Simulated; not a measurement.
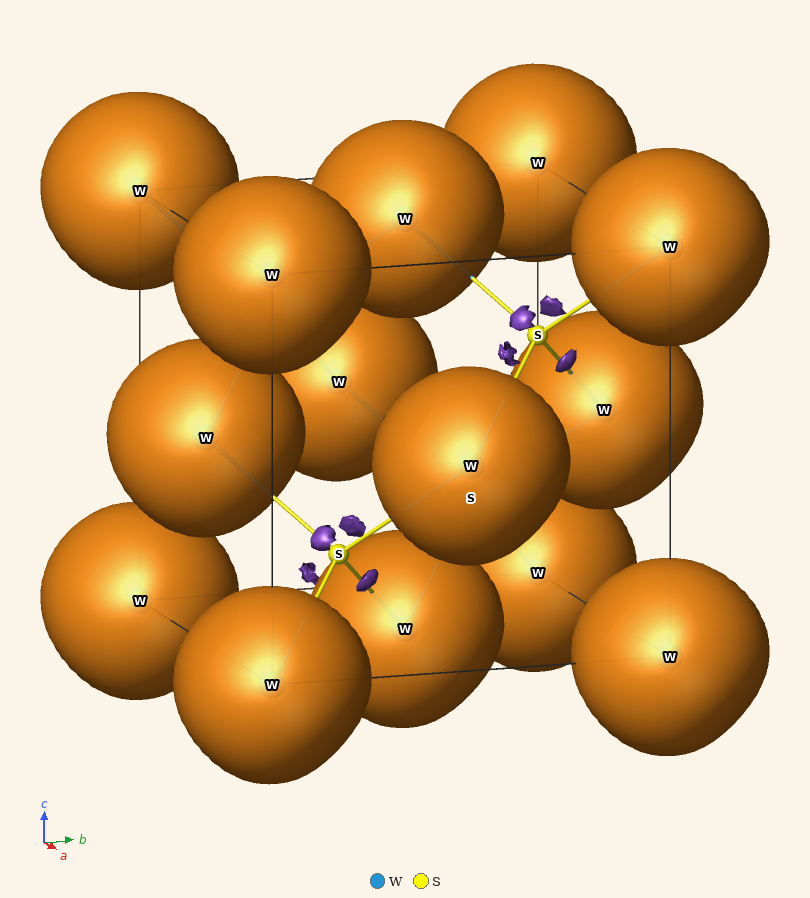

WS. Isosurfaces of the magnetisation density (up minus down) at +0.1 (orange) and −0.1 e/Å³ (purple), seen slightly off an axis. Sticks mark near contacts.

Space group F-43m; started from the zinc blende prototype, which need not be the ambient phase; Hubbard U of 6.2 eV on W d only; spin-polarised.

Computed with an electronic-structure code, DFT PBE+U, scalar-relativistic, plane waves, PAW.

Question: Describe the spin distribution.

Answer: The largest spin moments sit on W: +2.7 μB (×4) in one cell of 8 atoms, with smaller moments on other sites: S (up to −0.27 μB): parallel main moments, as they must be, since the calculation's own cell holds one magnetic site. The cell of the calculation (2 atoms) carries 4.0 μB of net spin moment.

Timing: the PBE+U cell relaxation behind this (2 atoms in its input) took 32 s of wall time on one thread of Arm Neoverse V2, with a peak memory of 0.45 GiB. The host was shared with other jobs. The program was a development build.
